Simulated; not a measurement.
# BH2O2 with multiplicity 2: molecular dynamics

The plan is to follow the molecule's vibrations and see whether its bonds hold. The start is relaxed first. Runs: 150 steps of 1 fs at constant energy, with velocities drawn for 700 K; 150 steps of 0.5 fs under a Langevin thermostat at 400 K. SMILES of the start: O[B]O.

Program: an electronic-structure code. Level of theory: UKS PBE0/def2-SVP. These are calculated values, not measurements.

## 1. Starting point

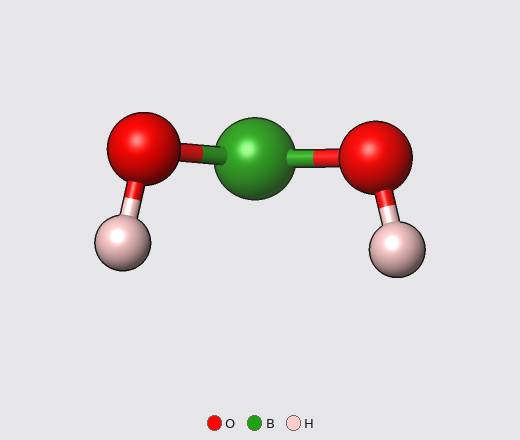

The starting structure, seen from a chosen angle (oxygen red, boron green, hydrogen pink).

Coordinates:

```xyz
5

O    -1.2236   -0.3527   -0.2499
B    -0.2889    0.4031    0.5425
O     0.9801   -0.2014    0.8050
H    -1.0123   -0.0138   -1.1959
H     1.5945    0.0912    0.0568
```

## 2. Relaxing the start

File input.yaml:

```yaml
crystal:
  periodic: [false, false, false]
  atoms:
    - { symbol: O, position_ang: [-1.2236, -0.3527, -0.2499] }
    - { symbol: B, position_ang: [-0.2889, 0.4031, 0.5425] }
    - { symbol: O, position_ang: [0.9801, -0.2014, 0.805] }
    - { symbol: H, position_ang: [-1.0123, -0.0138, -1.1959] }
    - { symbol: H, position_ang: [1.5945, 0.0912, 0.0568] }
magnetization:
  spin_polarized: true
  initial_magnetization: 1
basis:
  gaussian: { orbitals: def2-SVP }
hamiltonian:
  xc: pbe0
relax:
  f_tol: 0.02
  max_steps: 40
```

Run with:

```sh
$ dft run input.yaml --threads 1 --pin off --max-ram 2048MiB --backend cpu --events-out ev --progress --plain --runs-dir out
```

The program printed, cut to the lines that bear on the results:

```text
Warning: RAYON_NUM_THREADS=1 ignored (pool sized by the plan → 1); use --threads N
[...]
Functional definition: PBE0
[...]
558 factors; integrals over basis functions are off by at most 2.3e-4 eV
[...]
mean field -4793.30865624 eV, -176.1508440954 hartree, gradient 1.8e-5 eV, S^2 0.752497; 0 other end points of the search recorded, 0 dependent functions left out
[...]
reference -4793.30867637 eV, -176.1508448353 hartree; 12, 11 occupied and 40, 41 virtual orbitals, 558 factors
relax step   1: F+E_penalty+E_count = -4793.30865624 eV  Δ(F+E_penalty+E_count) = +0.000e0 eV  max|allowed force component| = 3.108e0 eV/Å  Δτ_max = 0.0000 Å  (28 SCF iters, accepted)
[...]
relax step   7: F+E_penalty+E_count = -4794.64956644 eV  Δ(F+E_penalty+E_count) = -1.939e-4 eV  max|allowed force component| = 2.157e-2 eV/Å  Δτ_max = 0.0059 Å  (25 SCF iters, accepted)
[...]
relax step   8: F+E_penalty+E_count = -4794.64967547 eV  Δ(F+E_penalty+E_count) = -1.090e-4 eV  max|allowed force component| = 1.594e-2 eV/Å  Δτ_max = 0.0060 Å  (25 SCF iters, accepted)
558 factors; integrals over basis functions are off by at most 2.6e-4 eV
mean field -4794.64967547 eV, -176.2001256434 hartree, gradient 2.1e-5 eV, S^2 0.752100; 1 other end points of the search recorded, 0 dependent functions left out
[...]
reference -4794.64969573 eV, -176.2001263879 hartree; 12, 11 occupied and 40, 41 virtual orbitals, 558 factors
Total energy: -4794.64969573 eV, -176.2001263879 hartree
Atom 0 at    -1.127334    -0.362907    -0.315685 Å, force     0.014119    -0.000726     0.008181 eV/Å
Atom 1 at     0.076125     0.224616    -0.169329 Å, force     0.002180     0.006185    -0.004156 eV/Å
Atom 2 at     0.982233    -0.262690     0.700385 Å, force    -0.015939    -0.003463    -0.005735 eV/Å
Atom 3 at    -1.678529     0.081317    -0.965400 Å, force     0.001839    -0.001398     0.002078 eV/Å
Atom 4 at     1.797304     0.246063     0.708529 Å, force    -0.002199    -0.000597    -0.000369 eV/Å
Dipole moment:     0.078180     0.282242    -0.190003 e Å
```

Wall time 13 s (1 thread of Arm Neoverse V2, shared host); peak memory 0.11 GiB.

Relaxation path:

```csv
step,energy from step 1 (eV),largest force component (eV/Å)
1,0.0000,3.1076
2,-0.3717,1.4029
3,-0.7694,1.1964
4,-1.1053,0.8465
5,-1.3016,0.5666
6,-1.3407,0.0295
7,-1.3409,0.0216
8,-1.3410,0.0159
```

Step 1 is the start.

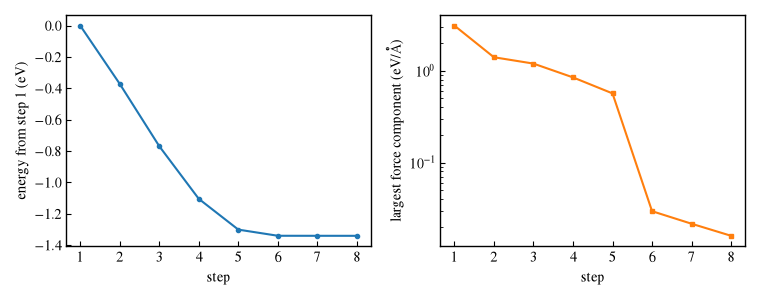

Energy and largest force along the relaxation.

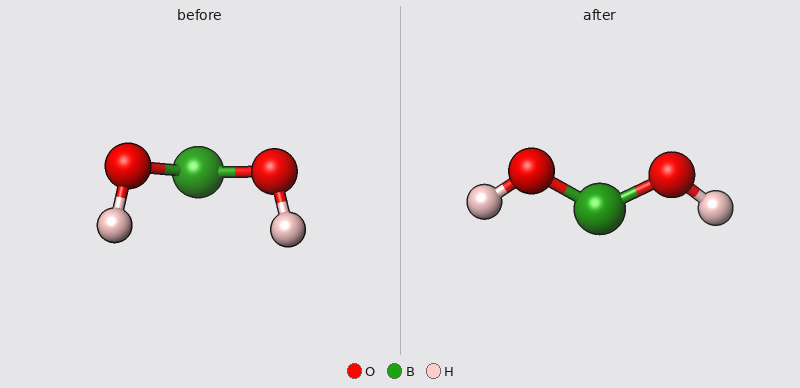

The structure before (left) and after (right), drawn at the same scale.

After: Bond lengths: O1–B2 1.347 Å, B2–O3 1.347 Å, O1–H4 0.961 Å, O3–H5 0.961 Å. Angles: O1–B2–O3 120.9°, B2–O1–H4 112.6°, B2–O3–H5 112.6°.

## 3. Run 1

150 steps of 1 fs at constant energy, with velocities drawn for 700 K, from the relaxed start. H is given a mass of 2.014 u.

File input.yaml:

```yaml
crystal:
  periodic: [false, false, false]
  atoms:
    - { symbol: O, position_ang: [-1.127334, -0.362907, -0.315685] }
    - { symbol: B, position_ang: [0.076125, 0.224616, -0.169329] }
    - { symbol: O, position_ang: [0.982233, -0.26269, 0.700385] }
    - { symbol: H, position_ang: [-1.678529, 0.081317, -0.9654] }
    - { symbol: H, position_ang: [1.797304, 0.246063, 0.708529] }
magnetization:
  spin_polarized: true
  initial_magnetization: 1
basis:
  gaussian: { orbitals: def2-SVP }
hamiltonian:
  xc: pbe0
md:
  timestep: 1.0
  n_steps: 150
  ensemble: nve
  temperature: 700.0
  initial_velocities: maxwell_boltzmann
  seed: 582771
  masses: [{ species: H, mass: 2.014 }]
```

Run with:

```sh
$ dft run input.yaml --threads 1 --pin off --max-ram 2048MiB --backend cpu --events-out ev --progress --plain --runs-dir out
```

The program printed, cut to the lines that bear on the results:

```text
Warning: RAYON_NUM_THREADS=1 ignored (pool sized by the plan → 1); use --threads N
[...]
[... 1 set-up line as earlier in the session ...]
[...]
556 factors; integrals over basis functions are off by at most 2.6e-4 eV
[...]
mean field -4794.64968862 eV, -176.2001261267 hartree, gradient 8.6e-6 eV, S^2 0.752100; 0 other end points of the search recorded, 0 dependent functions left out
[...]
reference -4794.64970900 eV, -176.2001268753 hartree; 12, 11 occupied and 40, 41 virtual orbitals, 556 factors
md step     0: t =     0.00 fs  T =   700.0 K  F+E_penalty+E_count = -4794.64968862 eV  E_kin = 0.271446 eV  conserved = -4794.37824263 eV  (26 SCF iters)
[...]
md step    19: t =    19.00 fs  T =   352.6 K  F+E_penalty+E_count = -4794.51215767 eV  E_kin = 0.136723 eV  conserved = -4794.37543434 eV  (33 SCF iters)
[...]
md step    38: t =    38.00 fs  T =   282.7 K  F+E_penalty+E_count = -4794.48401640 eV  E_kin = 0.109622 eV  conserved = -4794.37439392 eV  (32 SCF iters)
[...]
md step    57: t =    57.00 fs  T =   272.8 K  F+E_penalty+E_count = -4794.48271064 eV  E_kin = 0.105798 eV  conserved = -4794.37691216 eV  (33 SCF iters)
[...]
md step    74: t =    74.00 fs  T =   338.8 K  F+E_penalty+E_count = -4794.50821080 eV  E_kin = 0.131369 eV  conserved = -4794.37684145 eV  (33 SCF iters)
md step    75: t =    75.00 fs  T =   339.7 K  F+E_penalty+E_count = -4794.50864497 eV  E_kin = 0.131740 eV  conserved = -4794.37690464 eV  (34 SCF iters)
```

## 4. The log goes on: dynamics from the start

The log, continued, cut to the lines that bear on the results:

```text
md step    76: t =    76.00 fs  T =   301.9 K  F+E_penalty+E_count = -4794.49286579 eV  E_kin = 0.117080 eV  conserved = -4794.37578627 eV  (33 SCF iters)
[...]
md step    94: t =    94.00 fs  T =   374.6 K  F+E_penalty+E_count = -4794.52018595 eV  E_kin = 0.145247 eV  conserved = -4794.37493943 eV  (33 SCF iters)
[...]
md step   112: t =   112.00 fs  T =   361.1 K  F+E_penalty+E_count = -4794.51536118 eV  E_kin = 0.140020 eV  conserved = -4794.37534095 eV  (33 SCF iters)
[...]
md step   130: t =   130.00 fs  T =   339.3 K  F+E_penalty+E_count = -4794.50585318 eV  E_kin = 0.131573 eV  conserved = -4794.37427987 eV  (33 SCF iters)
[...]
md step   148: t =   148.00 fs  T =   248.6 K  F+E_penalty+E_count = -4794.47181179 eV  E_kin = 0.096411 eV  conserved = -4794.37540035 eV  (34 SCF iters)
[...]
md step   149: t =   149.00 fs  T =   267.9 K  F+E_penalty+E_count = -4794.48025109 eV  E_kin = 0.103905 eV  conserved = -4794.37634642 eV  (33 SCF iters)
[...]
md step   150: t =   150.00 fs  T =   268.3 K  F+E_penalty+E_count = -4794.48087851 eV  E_kin = 0.104029 eV  conserved = -4794.37684969 eV  (28 SCF iters)
Total energy: -4794.48089823 eV, -176.1939231942 hartree
Atom 0 at    -1.128049    -0.330945    -0.295021 Å, force     0.175274     0.000660     0.175935 eV/Å
Atom 1 at     0.102154     0.221352    -0.155803 Å, force    -1.860748     0.025992    -1.554229 eV/Å
Atom 2 at     0.949388    -0.245399     0.727345 Å, force     1.339265    -0.319258     0.896235 eV/Å
Atom 3 at    -1.548592    -0.148496    -1.135400 Å, force    -0.119726     0.286281    -0.056510 eV/Å
Atom 4 at     1.794258     0.102136     0.427612 Å, force     0.465934     0.006325     0.538569 eV/Å
Dipole moment:     0.145272     0.142329    -0.321224 e Å
```

It took 3.6 min on 1 thread of Arm Neoverse V2, shared host; peak memory 0.11 GiB.

## 5. What the atoms did

The trajectory, every 6 steps (energies from step 0):

```csv
time (fs),T (K),potential energy change (meV/atom),total energy change (meV/atom)
0.0,700,0.0,0.00
6.0,337,28.6,0.41
12.0,275,33.2,0.20
18.0,371,25.9,0.33
24.0,435,20.7,0.20
30.0,240,36.2,0.50
36.0,255,35.0,0.50
42.0,495,16.5,0.57
48.0,453,19.8,0.64
54.0,249,35.7,0.68
60.0,128,45.2,0.85
66.0,364,26.7,0.62
72.0,298,32.0,0.83
78.0,263,34.6,0.74
84.0,343,28.4,0.76
90.0,456,19.5,0.55
96.0,349,27.8,0.57
102.0,236,36.5,0.56
108.0,258,34.8,0.47
114.0,375,25.7,0.45
120.0,364,26.4,0.34
126.0,423,21.8,0.34
132.0,450,19.6,0.20
138.0,462,18.7,0.20
144.0,354,27.1,0.23
150.0,268,33.8,0.28
```

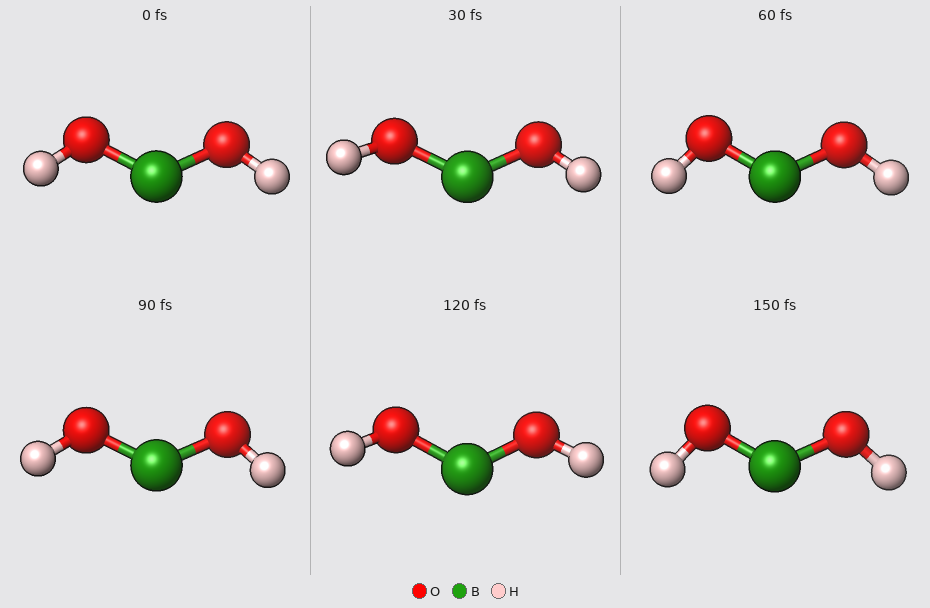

The system at six times, viewed from a chosen angle. Sticks join atoms within a bonding distance in each frame.

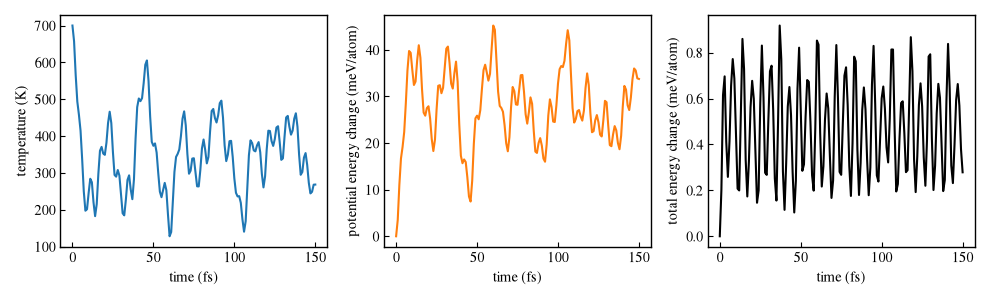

Traces against time; each panel has its own scale.

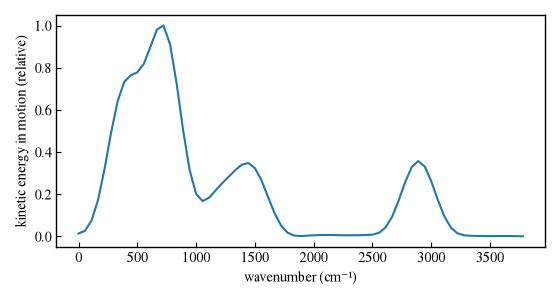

Power spectrum of the mass-weighted velocities; a run of 150 fs resolves no finer than about 440 cm⁻¹.

Maxima of the velocity power spectrum (cm⁻¹, relative height; resolution about 440 cm⁻¹): 720 (100), 1450 (35), 2890 (36).

[end of part 1 of 2]
